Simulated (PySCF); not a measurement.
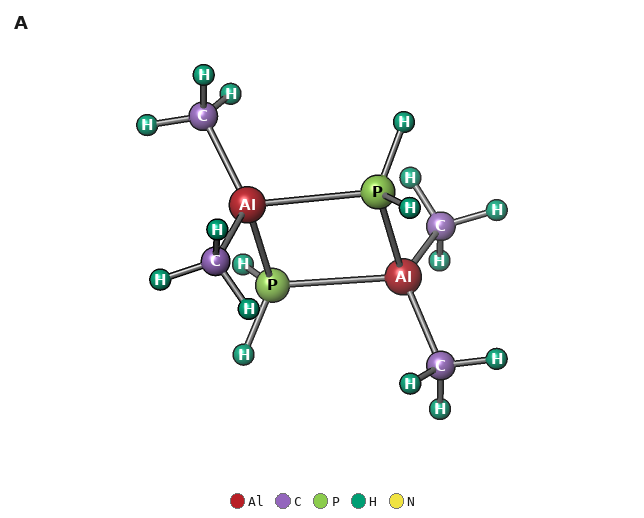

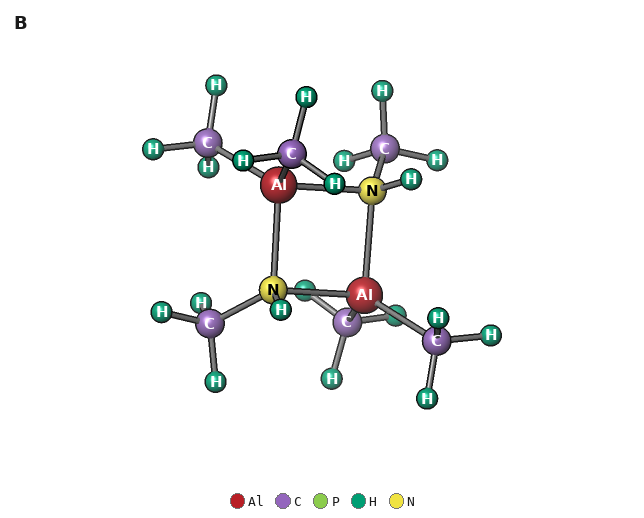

Two related species, optimised with PBE0-D3(BJ)/def2-SVP; properties computed with PySCF 2.14.0. Both: charge 0, singlet.

**Identify both.**

A is (Me2Al-mu-PH2)2, B is (Me2Al-mu-NHMe)2.

Compare them. With B3LYP/pcSseg-1 (pcSseg-2 on Al): dipole moment (D), HOMO–LUMO gap (eV), HOMO energy (Kohn–Sham orbital) (eV). With B3LYP/def2-SVPD: lowest vertical singlet excitation (eV), mean static polarisability (bohr³).

```
                               quantity      A      B
                      dipole moment (D)   0.10   0.10
                     HOMO–LUMO gap (eV)   5.79   7.13
   HOMO energy (Kohn–Sham orbital) (eV)  −6.76  −6.95
lowest vertical singlet excitation (eV)   4.77   5.83
     mean static polarisability (bohr³)  164.1  138.4
```

Each is one conformer, and no frequency run is at hand to confirm it as a minimum.

Cost: 6 timed runs behind this (inputs of 24 to 30 atoms) took 24 s to 11 min of wall time each (median 1.7 min), on 2 threads of AMD EPYC 7R43 or AMD EPYC 9R45. The hosts were shared, so the times are rough.
